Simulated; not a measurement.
# Ga2H4: what the fields show

Input file:

```
crystal:
  periodic: [false, false, false]
  atoms:
    - {symbol: Ga, position_ang: [-0.283426, -1.200174, -0.117568]}
    - {symbol: Ga, position_ang: [0.296687, 1.178921, 0.103063]}
    - {symbol: H, position_ang: [0.450964, -2.323104, 0.712732]}
    - {symbol: H, position_ang: [-1.412658, -1.700694, -1.099416]}
    - {symbol: H, position_ang: [1.401266, 1.858157, -0.796077]}
    - {symbol: H, position_ang: [-0.410634, 2.122793, 1.151064]}
basis:
  gaussian: {orbitals: def2-TZVPP}
hamiltonian: {xc: pbe0, dispersion: d4}
output: {orbitals: {seedname: orbitals}}
```

Launched as:

```sh
dft run in.yaml --threads 2 --pin off --events-out ev --progress --plain --max-ram 4352MiB
```

Geometry: PBE0-D4/def2-TZVP.

Computed with an electronic-structure code, RKS PBE0-D4/def2-TZVPP.

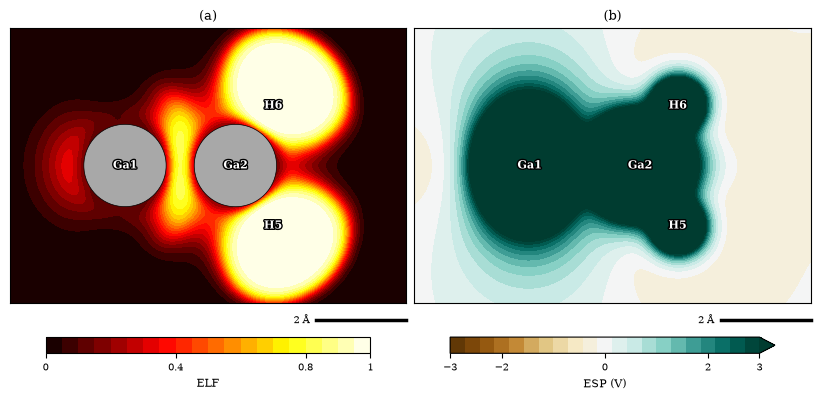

Figure 1. (a) ELF; (b) molecular electrostatic potential on the plane of atoms H5, Ga2 and H6. Grey discs cover the atomic cores in the ELF map.

**Interpret the plot.**

The plane passes through Ga and H nuclei.
Ga–Ga (2.46 Å): the ELF peaks at about 0.80 between the atoms (a shared electron pair).
Ga–H (1.58 Å): the ELF climbs to about 1 towards the hydrogen.
In this plane, outside the dense part of the molecule, the potential is most negative (−0.4 V) near H5 and H6.

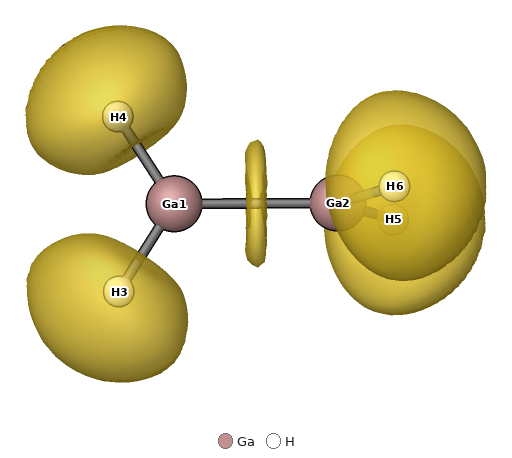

Figure 2. Isosurface of the ELF at 0.75 (yellow), seen at a tilt. Only the valence region is drawn (cores and ρ < 0.01 e/Å³ removed).

**Where are the electrons localised?**

The surface consists of one region between bonded Ga–Ga atoms (shared pairs) and four regions around hydrogen nuclei.

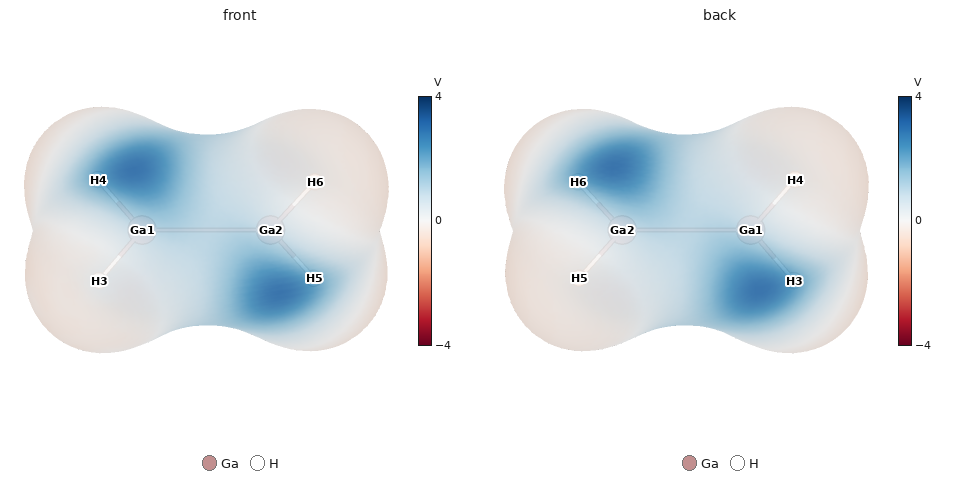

Figure 3. The molecular electrostatic potential painted on the density surface at 0.002 e/bohr³, seen from the front and from behind; the colour scale runs from red (negative) to blue (positive).

**Where is the surface potential most negative and most positive?**

The most negative region (about −0.4 V, or −9 kcal/mol for a unit charge) lies over H3, H4, H5 and H6, the most positive (about +3.0 V, or +69 kcal/mol for a unit charge) over Ga1 and Ga2.

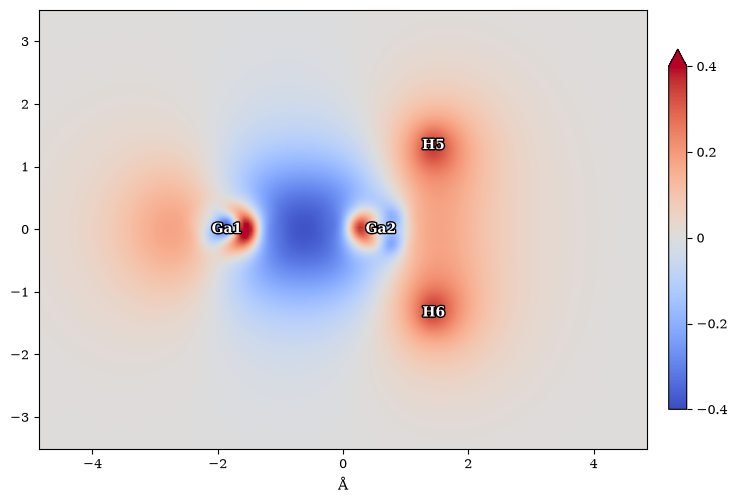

Figure 4. The HOMO on the plane of atoms Ga1, Ga2 and H6 (values in Å⁻³ᐟ²; the overall sign is arbitrary).

**Where does this orbital lie, and at what energy?**

Its weight (Hirshfeld) is mainly on Ga1 (about 35 %), Ga2 (about 35 %), H3 (about 5 %), H4 (about 5 %), H5 (about 5 %) and H6 (about 5 %). Its energy is −7.06 eV.

Cost: the PBE0-D4/def2-TZVPP single point behind this (6 atoms in its input) took 2 s on 2 threads of Arm Neoverse V2. The host was shared, and the program was a development build.
